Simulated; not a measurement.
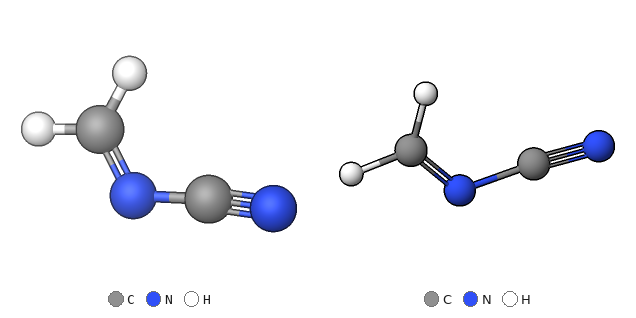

Two views of one molecule.

The geometry was computed by an optimisation with PBE0-D4/def2-TZVP.

**Which formula does it have?**

C2H2N2, 6 atoms: 2 carbon, 2 hydrogen and 2 nitrogen.

**Count the bonded pairs by element.**

3 C–N, 2 C–H.

**Write the SMILES.**

C=NC#N

More results for the same structure follow; atom numbers are the same in all pictures, views and colours differ.

### Geometry

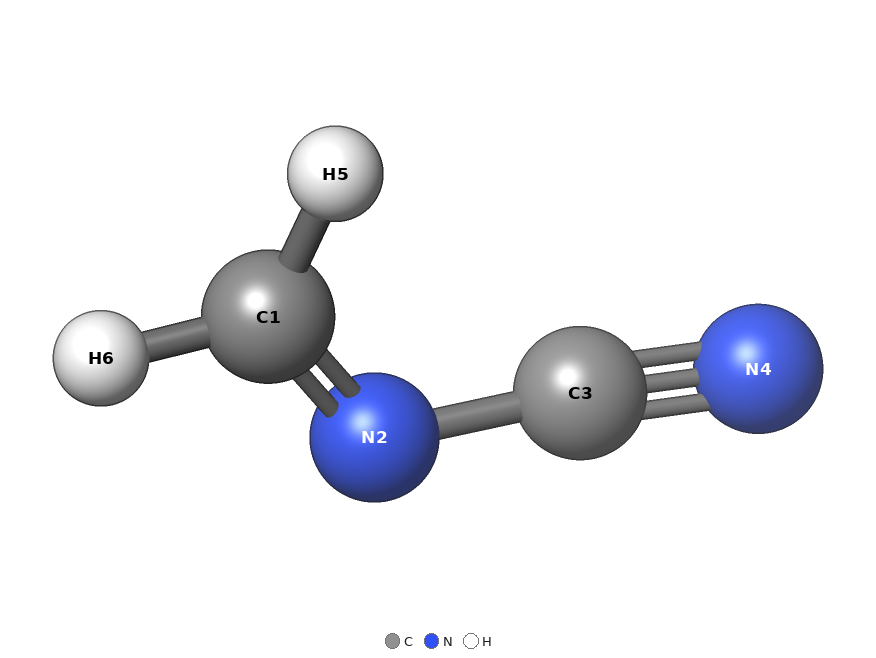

Numbered structure.

**What is the geometry at C3?**

C3 has 2 neighbours (N2 at 1.33, N4 at 1.16 Å); the arrangement is linear.

**What is the geometry at N2?**

N2 has 2 neighbours (C1 at 1.27, C3 at 1.33 Å); the arrangement is bent.

**What is the geometry at C1?**

C1 has 3 neighbours (N2 at 1.27, H5 at 1.09, H6 at 1.09 Å); the arrangement is trigonal planar.

### Vibrations

Harmonic vibrations computed with RKS PBE0-D4/def2-TZVP at a stationary point of the same level.

**List the wavenumbers.**

12 modes: 254, 382, 642, 785, 977, 1104, 1226, 1500, 1728, 2335, 3085, 3206 cm⁻¹.

### Dipole moment

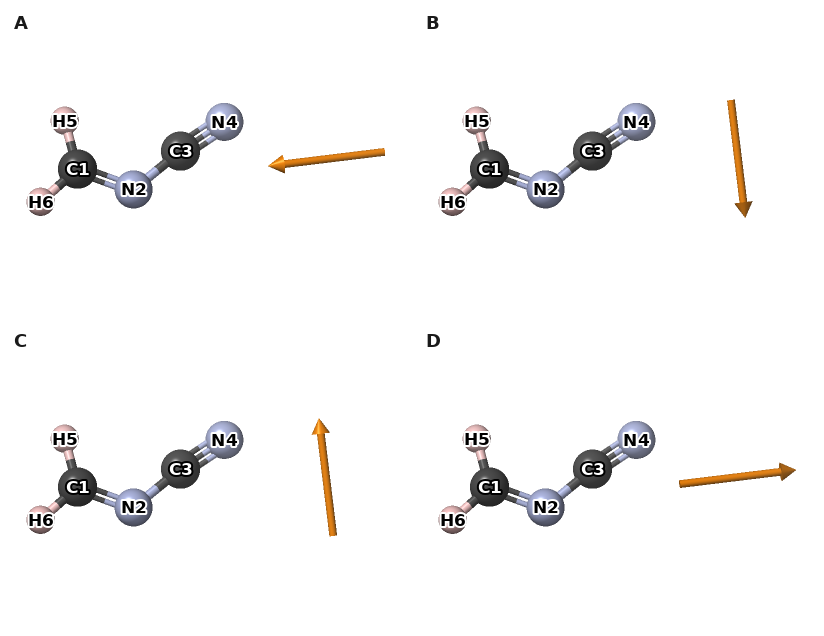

The same molecule four times, each with an arrow. Level of theory: RKS B3LYP-D4/def2-TZVPP.

**Which arrow points along the dipole moment, from the negative to the positive end?**

A. The dipole moment is 4.50 D; it points from the side of N4 to the side of H6 (the outermost atoms at the two ends).

### Thermal motion

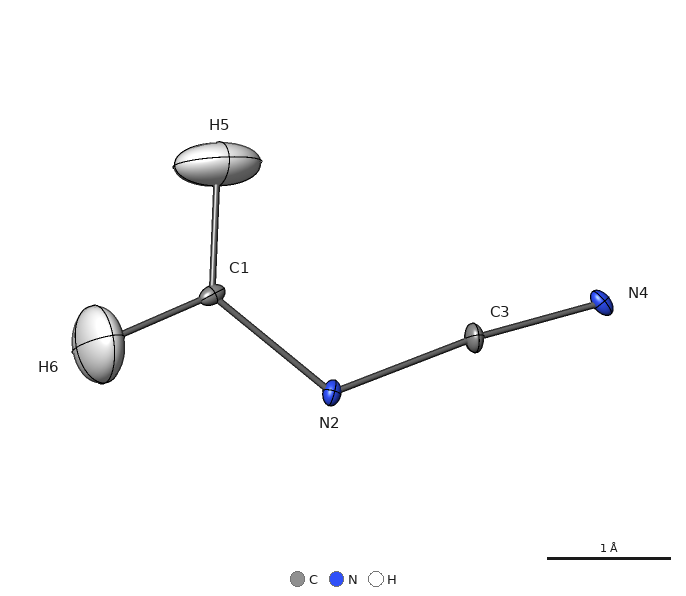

Displacement ellipsoids at the 50 % level, enlarged 1.5 times, from the internal vibrations of the free molecule (harmonic, no overall translation or rotation; no half-axis is drawn under 0.075 Å). Vibrations computed with RKS PBE0-D4/def2-TZVP. Temperature: 298 K.

Give the displacement parameters, one line for each set of equivalent atoms.

| atom | U_eq (Å²) | rms amplitudes (Å) |
| --- | --- | --- |
| C1 | 0.0012 | 0.020, 0.024, 0.052 |
| N2 | 0.0010 | 0.018, 0.024, 0.047 |
| C3 | 0.0021 | 0.027, 0.052, 0.053 |
| N4 | 0.0014 | 0.025, 0.030, 0.051 |
| H5 | 0.0159 | 0.076, 0.131, 0.158 |
| H6 | 0.0171 | 0.082, 0.137, 0.160 |

### Charges

The questions are on Mulliken charges. Properties computed with RKS PBE0-D4/def2-TZVP.

Give the Mulliken charges atom by atom.

| atom | value (e) |
| --- | --- |
| C1 | −0.07 |
| N2 | −0.18 |
| C3 | −0.02 |
| N4 | −0.04 |
| H5 | 0.14 |
| H6 | 0.16 |

Mulliken values depend strongly on the basis set and can even reverse the polarity of a bond.

Wall time of the runs with 6 atoms in the input: B3LYP-D4/def2-TZVPP single point, 1.9 s; PBE0-D4/def2-TZVP relaxation, 15 s; PBE0-D4/def2-TZVP vibrational analysis, 42 s. They ran on 2 threads of Arm Neoverse V2. Launch command: `dft run in.yaml --threads 2 --pin off --events-out ev --progress --plain --max-ram 4352MiB`. The times give a sense of scale, and aren't a controlled comparison. The hosts were shared, and the program was a development build.
